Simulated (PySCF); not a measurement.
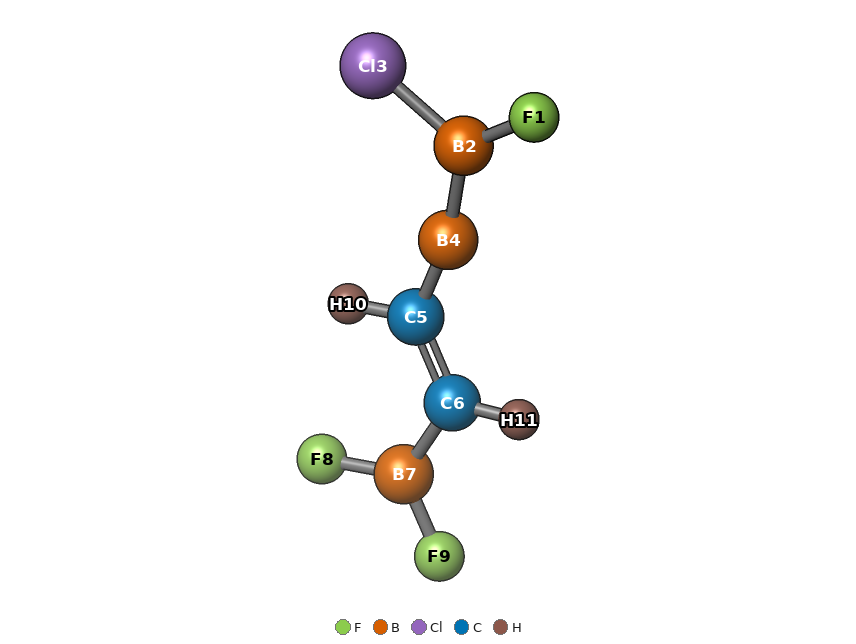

The species is neutral and a spin doublet. Computed geometry: GFN2-xTB optimisation. No frequency run is at hand to confirm it as a minimum. Method: UKS B3LYP, pcH-1 on B C Cl F H, non-relativistic (PySCF 2.14.0).

Give the isotropic hyperfine couplings (Fermi-contact term alone) of F1, B2, Cl3, B4, C5, C6, B7, F8, F9, H10, H11.

```csv
atom,isotope,a_iso (MHz)
F1,19F,18.6
B2,11B,−18.8
Cl3,35Cl,1.7
B4,11B,24.8
C5,13C,−37.5
C6,13C,29.3
B7,11B,−15.3
F8,19F,8.6
F9,19F,9.2
H10,1H,4.5
H11,1H,−26.6
```

The geometry is semi-empirical. Around B such bond lengths and angles can be off by a tenth of an ångström or more and by several degrees, and values that hang on the shape move with them.

Time and hardware: the PySCF run behind this (11 atoms in its input) needed 1.9 min (wall time) on one thread (processor not recorded).
